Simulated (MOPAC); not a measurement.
Frequency calculation, with input and output: MoN₂H₂ClF (part 1 of 2)

System: MoN₂H₂ClF.
Method: PM6-D3, closed shell, dispersion D3 (MOPAC 23.2.5).

The geometry was optimised with PM6-D3.

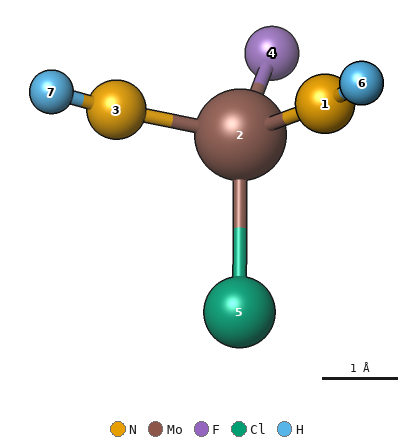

**Figure 1.** The input geometry (ball-and-stick view, seen at a tilt; atoms are numbered from 1 in the order of the input). Sticks mark near contacts. Bond lengths as drawn: Cl–Mo 2.38 Å, F–Mo 1.92 Å, H–N 0.99 Å and Mo–N 1.75 Å.

Key numbers:

- outcome: converged
- heat of formation: −56.34 kcal/mol
- basis functions: 32
- zero-point energy: 0.030807 hartree
- wavenumbers, lowest and highest: 116 and 2860 cm⁻¹
- hardware: 1 thread of Arm Neoverse V1, 24 GiB of memory available, shared host
- peak memory: 0.071 GiB

MOPAC's energies along a path are heats of formation.

Input (input.mop):
```
pm6-d3 thermo force charge=0 threads=1 aux(precision=6)
ClFH2MoN2 frequencies
[NH]=[Mo](=[NH])([F])[Cl]
N     -1.176195 +1     0.527307 +1     0.737299 +1
Mo    -0.164207 +1    -0.065233 +1    -0.554914 +1
N      1.372968 +1    -0.659050 +1     0.019269 +1
F     -1.079013 +1    -1.537327 +1    -1.370013 +1
Cl     0.551715 +1     2.018026 +1    -1.453829 +1
H     -1.602686 +1     0.828614 +1     1.578682 +1
H      2.186521 +1    -0.935222 +1     0.511743 +1
```

Launched with:
```bash
mopac input.mop
```

Output:
```
MOPAC v23.2.5
PM6-D3 CALCULATION RESULTS

 *  PM6-D3     - CORRECT DISPERSION USING D3 METHOD
 *
 *
 *
 *                 CHARGE ON SYSTEM = 0
 *
 *
 *
 *  FORCE      - FORCE CALCULATION SPECIFIED
 *  THREADS=1  - MULTI-THREADING NOT USED
 *  AUX        - OUTPUT AUXILIARY INFORMATION
 *  THERMO     - THERMODYNAMIC QUANTITIES TO BE CALCULATED
pm6-d3 thermo force charge=0 threads=1 aux(precision=6)
 ClFH2MoN2 frequencies
 [NH]=[Mo](=[NH])([F])[Cl]
   ATOM   CHEMICAL          X               Y               Z
  NUMBER   SYMBOL      (ANGSTROMS)     (ANGSTROMS)     (ANGSTROMS)

     1       N         -1.17619500  *   0.52730700  *   0.73729900  *
     2      Mo         -0.16420700  *  -0.06523300  *  -0.55491400  *
     3       N          1.37296800  *  -0.65905000  *   0.01926900  *
     4       F         -1.07901300  *  -1.53732700  *  -1.37001300  *
     5      Cl          0.55171500  *   2.01802600  *  -1.45382900  *
     6       H         -1.60268600  *   0.82861400  *   1.57868200  *
     7       H          2.18652100  *  -0.93522200  *   0.51174300  *

          CARTESIAN COORDINATES

    NO.       ATOM           X           Y           Z

     1         N         -1.1762      0.5273      0.7373
     2        Mo         -0.1642     -0.0652     -0.5549
     3         N          1.3730     -0.6591      0.0193
     4         F         -1.0790     -1.5373     -1.3700
     5        Cl          0.5517      2.0180     -1.4538
     6         H         -1.6027      0.8286      1.5787
     7         H          2.1865     -0.9352      0.5117

           Empirical Formula: H2 N2 Mo F Cl  =     7 atoms

      MOLECULAR POINT GROUP   :   Cs

      RHF CALCULATION, NO. OF DOUBLY OCCUPIED LEVELS = 16

          HEAT OF FORMATION =     -56.340614 KCALS/MOLE

          CARTESIAN COORDINATE DERIVATIVES

   NUMBER  ATOM         X            Y            Z

     1       N      0.013261     0.037885     0.019744
     2      Mo     -0.000396    -0.024902    -0.001742
     3       N     -0.003961    -0.005162    -0.010988
     4       F     -0.009503     0.009126    -0.003206
     5      Cl     -0.003137    -0.008200    -0.011458
     6       H      0.005583    -0.020849    -0.009248
     7       H     -0.001847     0.012102     0.016899

 DIPOLE           X         Y         Z       TOTAL
 POINT-CHG.    -1.922     2.876    -0.020     3.459
 HYBRID         0.516    -0.772     0.698     1.162
 SUM           -1.406     2.104     0.678     2.620

          GRADIENT NORM =   0.06455

          MOLECULAR WEIGHT =  180.42

          ROTATIONAL CONSTANTS IN CM(-1)

          A =    0.12653065   B =    0.05866643   C =    0.05796467

           PRINCIPAL MOMENTS OF INERTIA IN UNITS OF 10**(-40)*GRAM-CM**2

          A =      221.2330   B =      477.1511   C =      482.9278

          ORIENTATION OF MOLECULE IN FORCE CALCULATION

    NO.       ATOM         X         Y         Z

     1          N      -1.7848    0.0597    0.2787
     2         Mo      -0.0398    0.0597    0.2787
     3          N       0.6281    1.6718    0.2787
     4          F       0.5332   -0.7980    1.8925
     5         Cl       0.3337   -0.4999   -2.0034
     6          H      -2.7575    0.2447    0.2643
     7          H       0.8290    2.6414    0.2647

    FIRST DERIVATIVES WILL BE USED IN THE CALCULATION OF SECOND DERIVATIVES

          ESTIMATED TIME TO COMPLETE CALCULATION =        0.49 SECONDS

    FOR POINT-GROUP Cs   THERE ARE   2 UNIQUE SYMMETRY FUNCTIONS.

 STEP:   1 TIME =     0.01 SECS, INTEGRAL =      0.01 TIME LEFT: 172799.98
 STEP:   2 TIME =     0.01 SECS, INTEGRAL =      0.02 TIME LEFT: 172799.97
 STEP:   3 TIME =     0.01 SECS, INTEGRAL =      0.03 TIME LEFT: 172799.96
 STEP:   4 TIME =     0.01 SECS, INTEGRAL =      0.04 TIME LEFT: 172799.95
 STEP:   5 TIME =     0.01 SECS, INTEGRAL =      0.04 TIME LEFT: 172799.95
 STEP:   6 TIME =     0.01 SECS, INTEGRAL =      0.05 TIME LEFT: 172799.93
 STEP:   7                       INTEGRAL =      0.05 TIME LEFT: 172799.93
 STEP:   8                       INTEGRAL =      0.05 TIME LEFT: 172799.93
 STEP:   9                       INTEGRAL =      0.05 TIME LEFT: 172799.93
 STEP:  10 TIME =     0.01 SECS, INTEGRAL =      0.07 TIME LEFT: 172799.92
 STEP:  11 TIME =     0.01 SECS, INTEGRAL =      0.07 TIME LEFT: 172799.91
 STEP:  12 TIME =     0.01 SECS, INTEGRAL =      0.08 TIME LEFT: 172799.91
 STEP:  13 TIME =     0.01 SECS, INTEGRAL =      0.09 TIME LEFT: 172799.89
 STEP:  14 TIME =     0.01 SECS, INTEGRAL =      0.10 TIME LEFT: 172799.89
 STEP:  15 TIME =     0.01 SECS, INTEGRAL =      0.11 TIME LEFT: 172799.88
 STEP:  16 TIME =     0.01 SECS, INTEGRAL =      0.12 TIME LEFT: 172799.87
 STEP:  17 TIME =     0.01 SECS, INTEGRAL =      0.12 TIME LEFT: 172799.86
 STEP:  18 TIME =     0.01 SECS, INTEGRAL =      0.13 TIME LEFT: 172799.86
 STEP:  19                       INTEGRAL =      0.13 TIME LEFT: 172799.86
 STEP:  20                       INTEGRAL =      0.13 TIME LEFT: 172799.86
 STEP:  21                       INTEGRAL =      0.13 TIME LEFT: 172799.86

(To convert to Hartree/Bohr^2, multiply by (10^(-21) x N x a0^2)/(4.184 x 627.51) =  0.0642)

           FORCE MATRIX IN MILLIDYNES/ANGSTROM

                  N  1      Mo  2       N  3       F  4      Cl  5       H  6
 ------------------------------------------------------------------------------
     N    1  11.633618
    Mo    2   7.095026  14.008686
     N    3   0.904276   7.092971  11.633618
     F    4   0.263888   3.103892   0.263837   3.307761
    Cl    5   0.288294   1.867442   0.288137   0.165708   1.999742
     H    6   4.363075   0.702900   0.178900   0.014558   0.027420   4.584342
     H    7   0.178836   0.702744   4.363158   0.014321   0.027359   0.053253

                  H  7
 ------------------
     H    7   4.584342

          HEAT OF FORMATION =     -56.340614 KCALS/MOLE

          ZERO POINT ENERGY      19.332 KCAL/MOL

           NORMAL COORDINATE ANALYSIS (Total motion = 1 Angstrom)

   Root No.       1         2         3         4         5         6         7         8

                 1 A'      1 A"      2 A'      2 A"      3 A'      4 A'      5 A'      3 A"

                 116.4     164.1     194.0     219.3     299.5     364.6     593.0     818.9

           1    0.0548   -0.0612   -0.0037   -0.0093    0.0113    0.0219   -0.0284   -0.0500
           2   -0.0618    0.0889    0.0039    0.0227    0.1444    0.0717   -0.0081   -0.0485
           3   -0.0046    0.0678    0.1363   -0.1523    0.0010   -0.0017   -0.0131    0.0048
           4    0.0499   -0.0557   -0.0041   -0.0080    0.0145    0.0304   -0.0342    0.0128
           5   -0.0745   -0.0373    0.0061   -0.0054   -0.0215   -0.0455    0.0509    0.0086
           6   -0.0093    0.0000   -0.0350    0.0000    0.0113   -0.0876   -0.0907   -0.0000
           7    0.0359    0.0590   -0.0021    0.0176   -0.1378   -0.0748    0.0187   -0.0639
           8   -0.0741   -0.0904    0.0049   -0.0172    0.0444    0.0071    0.0230   -0.0278
           9   -0.0045   -0.0678    0.1362    0.1524    0.0011   -0.0016   -0.0129   -0.0047
          10   -0.1693    0.1261   -0.0262    0.1011    0.0152   -0.0238    0.1721   -0.0020
          11    0.2530    0.0846    0.0392    0.0677   -0.0227    0.0355   -0.2570   -0.0013
          12    0.2691   -0.0000   -0.0094   -0.0001    0.0230   -0.0217    0.4531    0.0000
          13   -0.0824    0.0811    0.0276   -0.0367    0.0098   -0.0444    0.0027   -0.0008
          14    0.1232    0.0543   -0.0412   -0.0245   -0.0147    0.0664   -0.0039   -0.0006
          15   -0.1153   -0.0000   -0.0245   -0.0000   -0.0433    0.2448    0.0075    0.0000
          16    0.0566   -0.0452   -0.0060   -0.0044    0.0412    0.0457   -0.0470    0.0340
          17   -0.0499    0.1768    0.0045    0.0402    0.2969    0.1954   -0.0832    0.4170
          18   -0.0026    0.1124    0.2940   -0.2547   -0.0079    0.0915    0.0938   -0.0444
          19    0.0238    0.1462   -0.0017    0.0356   -0.2903   -0.1982    0.0955    0.3987
          20   -0.0711   -0.1091    0.0074   -0.0193    0.0747    0.0321    0.0117   -0.1270
          21   -0.0025   -0.1125    0.2939    0.2548   -0.0077    0.0916    0.0941    0.0442

   Root No.       9        10        11        12        13        14        15

                 6 A'      4 A"      7 A'      5 A"      8 A'      6 A"      9 A'

                 960.9     987.4    1018.1    1022.8    1045.5    2857.9    2860.3

           1    0.1037    0.0103   -0.0818    0.1471   -0.0421   -0.0343   -0.0347
           2    0.0499    0.0033    0.0213   -0.0288    0.0397    0.0060    0.0053
           3   -0.0193    0.0519   -0.0457   -0.0046    0.0408   -0.0004   -0.0004
           4   -0.0060   -0.0027    0.0098   -0.0317    0.0070    0.0003    0.0001
           5    0.0090   -0.0018   -0.0146   -0.0212   -0.0105    0.0002   -0.0001
           6    0.0026    0.0000    0.0072    0.0000   -0.0062   -0.0000   -0.0000
           7   -0.0858    0.0070    0.0115    0.0293   -0.0206   -0.0075    0.0082
           8   -0.0769    0.0083    0.0837    0.1470    0.0540   -0.0341    0.0341
           9   -0.0192   -0.0519   -0.0457    0.0045    0.0408    0.0004   -0.0004
          10   -0.0004   -0.0013   -0.0004    0.0016   -0.0004   -0.0000    0.0001
          11    0.0007   -0.0008    0.0006    0.0010    0.0005   -0.0000   -0.0001
          12   -0.0036    0.0000   -0.0010   -0.0000    0.0015   -0.0000    0.0002
          13   -0.0003    0.0014   -0.0005    0.0004    0.0003   -0.0000    0.0000
          14    0.0005    0.0009    0.0007    0.0003   -0.0004   -0.0000   -0.0000
          15    0.0018    0.0000   -0.0020   -0.0000    0.0007   -0.0000   -0.0001
          16    0.0372    0.0116   -0.1238    0.2069   -0.0975    0.4571    0.4573
          17   -0.3446   -0.0281   -0.1608    0.2538   -0.2826   -0.0848   -0.0823
          18    0.1434   -0.4428    0.3361    0.0398   -0.2963    0.0060    0.0060
          19    0.3044   -0.0213    0.1963    0.3133    0.2984    0.0953   -0.0977
          20   -0.1652    0.0216    0.0534    0.0949   -0.0174    0.4550   -0.4542
          21    0.1433    0.4428    0.3360   -0.0401   -0.2965   -0.0063    0.0062

           MASS-WEIGHTED COORDINATE ANALYSIS (NORMAL COORDINATES)

   Root No.       1         2         3         4         5         6         7         8

                 1 A'      1 A"      2 A'      2 A"      3 A'      4 A'      5 A'      3 A"

                 116.4     164.1     194.0     219.3     299.5     364.6     593.0     818.9

           1    0.0886   -0.1729   -0.0139   -0.0324    0.0433    0.0427   -0.0404   -0.2605
           2   -0.0999    0.2513    0.0148    0.0789    0.5551    0.1400   -0.0116   -0.2527
           3   -0.0074    0.1916    0.5178   -0.5292    0.0040   -0.0033   -0.0186    0.0248
           4    0.2110   -0.4117   -0.0405   -0.0726    0.1454    0.1555   -0.1271    0.1743
           5   -0.3149   -0.2759    0.0603   -0.0488   -0.2169   -0.2323    0.1894    0.1168
           6   -0.0394    0.0002   -0.3484    0.0001    0.1139   -0.4477   -0.3372   -0.0001
           7    0.0579    0.1666   -0.0082    0.0610   -0.5299   -0.1460    0.0266   -0.3327
           8   -0.1196   -0.2555    0.0188   -0.0598    0.1709    0.0138    0.0327   -0.1449
           9   -0.0073   -0.1917    0.5175    0.5294    0.0042   -0.0032   -0.0183   -0.0246
          10   -0.3185    0.4149   -0.1158    0.4090    0.0681   -0.0541    0.2849   -0.0121
          11    0.4759    0.2782    0.1733    0.2738   -0.1015    0.0808   -0.4253   -0.0081
          12    0.5062   -0.0001   -0.0417   -0.0003    0.1028   -0.0492    0.7499    0.0000
          13   -0.2119    0.3646    0.1666   -0.2029    0.0600   -0.1378    0.0062   -0.0069
          14    0.3165    0.2441   -0.2491   -0.1355   -0.0899    0.2062   -0.0089   -0.0046
          15   -0.2962   -0.0001   -0.1481   -0.0000   -0.2650    0.7605    0.0169    0.0000
          16    0.0245   -0.0343   -0.0061   -0.0041    0.0425    0.0239   -0.0179    0.0475
          17   -0.0216    0.1340    0.0046    0.0374    0.3063    0.1024   -0.0317    0.5826
          18   -0.0011    0.0852    0.2997   -0.2374   -0.0081    0.0479    0.0358   -0.0621
          19    0.0103    0.1108   -0.0018    0.0332   -0.2994   -0.1038    0.0364    0.5570
          20   -0.0308   -0.0827    0.0076   -0.0180    0.0770    0.0168    0.0045   -0.1774
          21   -0.0011   -0.0853    0.2995    0.2375   -0.0080    0.0480    0.0359    0.0618

   Root No.       9        10        11        12        13        14        15

                 6 A'      4 A"      7 A'      5 A"      8 A'      6 A"      9 A'

                 960.9     987.4    1018.1    1022.8    1045.5    2857.9    2860.3

           1    0.4715    0.0561   -0.3939    0.5537   -0.2191   -0.1875   -0.1894
           2    0.2270    0.0179    0.1027   -0.1084    0.2069    0.0328    0.0292
           3   -0.0876    0.2810   -0.2200   -0.0173    0.2123   -0.0021   -0.0020
           4   -0.0715   -0.0382    0.1232   -0.3119    0.0956    0.0045    0.0010
           5    0.1067   -0.0256   -0.1838   -0.2091   -0.1426    0.0030   -0.0015
           6    0.0314    0.0000    0.0908    0.0001   -0.0849   -0.0000   -0.0003
           7   -0.3901    0.0377    0.0554    0.1101   -0.1075   -0.0409    0.0448
           8   -0.3495    0.0450    0.4030    0.5533    0.2812   -0.1860    0.1863
           9   -0.0874   -0.2811   -0.2201    0.0171    0.2123    0.0022   -0.0021
          10   -0.0020   -0.0079   -0.0025    0.0069   -0.0022   -0.0002    0.0004
          11    0.0036   -0.0053    0.0031    0.0046    0.0030   -0.0002   -0.0004
          12   -0.0189    0.0000   -0.0055   -0.0000    0.0092   -0.0000    0.0014
          13   -0.0023    0.0121   -0.0039    0.0022    0.0023   -0.0001    0.0001
          14    0.0037    0.0081    0.0056    0.0016   -0.0036   -0.0000   -0.0002
          15    0.0132    0.0000   -0.0150   -0.0000    0.0058   -0.0000   -0.0009
          16    0.0454    0.0168   -0.1598    0.2089   -0.1362    0.6695    0.6698
          17   -0.4204   -0.0408   -0.2077    0.2562   -0.3948   -0.1242   -0.1205
          18    0.1749   -0.6437    0.4341    0.0402   -0.4139    0.0088    0.0088
          19    0.3713   -0.0310    0.2535    0.3164    0.4169    0.1396   -0.1431
          20   -0.2016    0.0313    0.0690    0.0958   -0.0243    0.6665   -0.6654
          21    0.1748    0.6437    0.4339   -0.0405   -0.4142   -0.0092    0.0091

          DESCRIPTION OF VIBRATIONS

 VIBRATION          1    1A'         ATOM PAIR     ENERGY CONTRIBUTION    RADIAL
 FREQUENCY           116.41         Mo2 -- F 4         +27.2% (141.4%)      0.2%
 TRANSITION DIPOLE   0.9355         Mo2 -- Cl5         +21.3% (125.0%)      0.2%
 TRAVEL (Ang.)       0.2356         N 1 -- Mo2         +17.4% (112.9%)     24.1%
 REDUCED MASS       10.4388         Mo2 -- N 3         +17.4% (112.9%)     23.7%
 EFFECTIVE MASS     85.8069
 FORCE CONSTANT      0.0833

 VIBRATION          2    1A"         ATOM PAIR     ENERGY CONTRIBUTION    RADIAL
 FREQUENCY           164.09         Mo2 -- N 3         +23.0% (162.8%)     15.5%
 TRANSITION DIPOLE   0.4216         N 1 -- Mo2         +23.0% (162.8%)     15.3%
 TRAVEL (Ang.)       0.2166         Mo2 -- F 4         +18.4% (145.7%)      0.0%
 REDUCED MASS        8.7588         Mo2 -- Cl5         +16.3% (137.2%)      0.0%
 EFFECTIVE MASS    114.8606
 FORCE CONSTANT      0.1390

 VIBRATION          3    2A'         ATOM PAIR     ENERGY CONTRIBUTION    RADIAL
 FREQUENCY           194.04         N 1 -- Mo2         +39.1% (150.6%)      0.1%
 TRANSITION DIPOLE   0.2789         Mo2 -- N 3         +39.1% (150.5%)      0.1%
 TRAVEL (Ang.)       0.2927         N 1 -- H 6          +6.4% ( 60.9%)      0.1%
 REDUCED MASS        4.0552         N 3 -- H 7          +6.4% ( 60.9%)      0.1%
 EFFECTIVE MASS     70.8627
 FORCE CONSTANT      0.0900

 VIBRATION          4    2A"         ATOM PAIR     ENERGY CONTRIBUTION    RADIAL
 FREQUENCY           219.34         Mo2 -- N 3         +39.5% (112.7%)      0.6%
 TRANSITION DIPOLE   0.1350         N 1 -- Mo2         +39.5% (112.7%)      0.5%
 TRAVEL (Ang.)       0.2935         N 3 -- H 7          +7.7% ( 49.9%)      1.8%
 REDUCED MASS        3.5680         N 1 -- H 6          +7.7% ( 49.8%)      1.8%
 EFFECTIVE MASS     30.2408
 FORCE CONSTANT      0.1011
```

Timing: the MOPAC run behind this (7 atoms in its input) took 0.16 s of wall time on one thread of Arm Neoverse V1. The machine was shared with other jobs.
